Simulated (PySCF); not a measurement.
**C5H5F3: NMR shielding calculation**

The run: NMR shielding calculation of C5H5F3. Method and program: GIAO B97-D/pcSseg-1 NMR shielding, non-relativistic, IEF-PCM chloroform (PySCF 2.14.0).

The geometry comes from this level: GFN2-xTB. It belongs to a series of runs on one base structure; here: solvent chloroform; B97-D/pcSseg-1; damp 0.3; aux def2-qzvpp-jkfit. Figures and captions count atoms from 1; the log counts them from 0 in places.

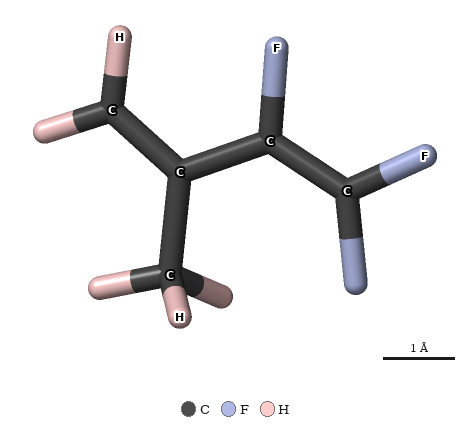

*The input geometry (stick view, seen at a tilt).*

## Input file
```
{"job": {"kind": "nmr", "xc": "B97-D", "basis": "pcSseg-1", "solvent": "chloroform", "pop": true, "scf": {"damp": 0.3, "aux": "def2-qzvpp-jkfit"}}, "charge": 0, "multiplicity": 1}
C     -1.367942     0.965112    -0.861515
C     -0.491498     0.221384    -0.186793
C     -0.905755    -0.789254     0.837086
C      0.935674     0.382724    -0.440451
F      1.272058     1.305223    -1.369423
C      1.962212    -0.260324     0.123637
F      1.871833    -1.201969     1.053729
F      3.234724    -0.037916    -0.177727
H     -2.425142     0.865723    -0.693032
H     -1.058949     1.688596    -1.595404
H     -0.480390    -0.550431     1.809809
H     -1.988064    -0.804560     0.923769
H     -0.563148    -1.783822     0.558588
```

The first line tells a small driver script what to run in PySCF; the rest is the geometry in Å.

Launch command:
```bash
OMP_NUM_THREADS=1 python <driver script> task.json out
```

## The program's output
```
damping 0.30 in the first 6 cycles
final grid: 117712 points
cycle   1  E = -492.5181965708  dE =  1.075e+00  |g| = 9.021e-01  |ddm| = 3.462e+00
cycle   2  E = -492.4816151272  dE =  3.658e-02  |g| = 9.671e-01  |ddm| = 1.366e+00
cycle   3  E = -492.3778769039  dE =  1.037e-01  |g| = 1.118e+00  |ddm| = 1.585e+00
cycle   4  E = -492.1482142584  dE =  2.297e-01  |g| = 1.489e+00  |ddm| = 2.050e+00
cycle   5  E = -491.9141229376  dE =  2.341e-01  |g| = 1.730e+00  |ddm| = 2.499e+00
cycle   6  E = -485.9481331916  dE =  5.966e+00  |g| = 4.978e+00  |ddm| = 6.651e+00
cycle   7  E = -423.3562556141  dE =  6.259e+01  |g| = 1.137e+01  |ddm| = 5.205e+01
cycle   8  E = -489.4822094858  dE = -6.613e+01  |g| = 4.182e+00  |ddm| = 5.261e+01
cycle   9  E = -492.1110484733  dE = -2.629e+00  |g| = 1.738e+00  |ddm| = 3.597e+00
cycle  10  E = -492.5695103245  dE = -4.585e-01  |g| = 6.281e-01  |ddm| = 2.026e+00
cycle  11  E = -492.6343586971  dE = -6.485e-02  |g| = 4.015e-01  |ddm| = 8.097e-01
cycle  12  E = -492.6721360191  dE = -3.778e-02  |g| = 7.089e-02  |ddm| = 3.595e-01
cycle  13  E = -492.6729021718  dE = -7.662e-04  |g| = 4.766e-02  |ddm| = 8.595e-02
cycle  14  E = -492.6733633077  dE = -4.611e-04  |g| = 1.037e-02  |ddm| = 4.839e-02
cycle  15  E = -492.6733850436  dE = -2.174e-05  |g| = 5.219e-03  |ddm| = 1.379e-02
cycle  16  E = -492.6733914180  dE = -6.374e-06  |g| = 1.235e-03  |ddm| = 4.328e-03
cycle  17  E = -492.6733917170  dE = -2.990e-07  |g| = 3.000e-04  |ddm| = 1.142e-03
cycle  18  E = -492.6733917309  dE = -1.386e-08  |g| = 2.171e-04  |ddm| = 3.710e-04
cycle  19  E = -492.6733917384  dE = -7.529e-09  |g| = 2.857e-05  |ddm| = 1.580e-04
cycle  20  E = -492.6733917385  dE = -1.377e-10  |g| = 8.185e-06  |ddm| = 3.155e-05
converged SCF energy = -492.6733917385

GIAO shielding tensors (ppm)
atom      isotropic    diamagn.    paramagn.     s11        s22        s33       span
  0 C       69.604     250.708    -181.104    -21.050     72.304    157.558    178.608
  1 C       46.577     261.944    -215.366    -59.346     50.480    148.599    207.945
  2 C      159.583     247.064     -87.481    146.862    152.865    179.022     32.159
  3 C       44.353     251.080    -206.727     21.187     33.495     78.378     57.191
  4 F      352.542     473.969    -121.427    295.809    361.224    400.592    104.783
  5 C       15.683     251.306    -235.622    -26.248     25.145     48.153     74.401
  6 F      268.831     476.680    -207.848    248.636    267.324    290.534     41.898
  7 F      259.563     469.978    -210.416    251.809    261.272    265.607     13.797
  8 H       26.516      30.626      -4.110     24.133     25.430     29.985      5.851
  9 H       26.332      31.311      -4.979     24.074     24.244     30.679      6.605
 10 H       29.667      30.073      -0.405     25.714     28.974     34.314      8.601
 11 H       29.786      29.672       0.114     25.726     28.849     34.785      9.059
 12 H       29.666      30.073      -0.407     25.704     28.984     34.310      8.605
```

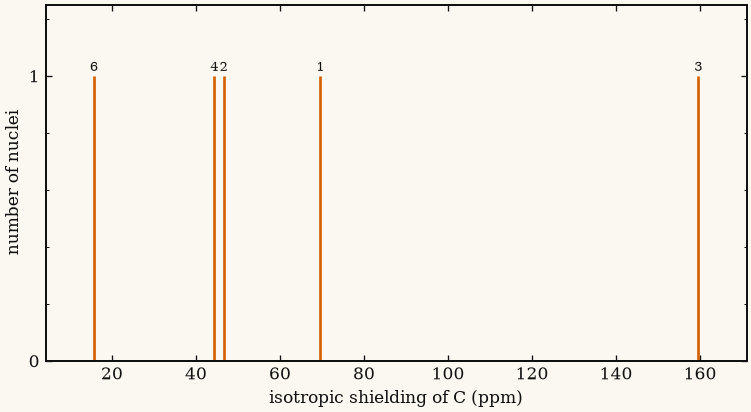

*Isotropic shieldings of the carbon nuclei in this fixed geometry, labelled by atom number; shielding grows to the right, so chemical shift grows to the left.*

The least shielded is C6 (15.7 ppm), the most shielded C3 (159.6 ppm).

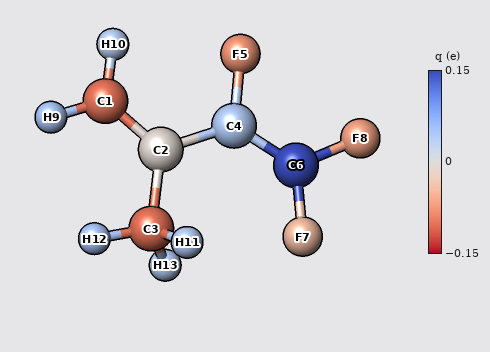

*Hirshfeld charges, as the colour of each atom (ball-and-stick view, seen at a tilt; atoms are numbered from 1 in the order of the input).*

By element: C −0.10 to +0.15, F −0.08 to −0.04 and H +0.03 to +0.05 e.

## Results in brief

```json
{"quantity": "outcome", "value": "converged"}
{"quantity": "total energy", "value": "−492.673392 hartree"}
{"quantity": "HOMO", "value": "−5.61 eV"}
{"quantity": "LUMO", "value": "−1.62 eV"}
{"quantity": "dipole moment", "value": "1.99 D"}
{"quantity": "isotropic shielding, C", "value": "15.7 to 159.6 ppm"}
{"quantity": "isotropic shielding, F", "value": "259.6 to 352.5 ppm"}
{"quantity": "isotropic shielding, H", "value": "26.3 to 29.8 ppm"}
{"quantity": "hardware", "value": "1 CPU thread, shared host"}
{"quantity": "wall time", "value": "12 s"}
{"quantity": "peak memory", "value": "0.77 GiB"}
```

Settings chosen away from the usual ones: solvent chloroform; B97-D/pcSseg-1; damp 0.3; aux def2-qzvpp-jkfit.

Hardware used: one thread of AMD EPYC 9R45. The machine was shared with other jobs.
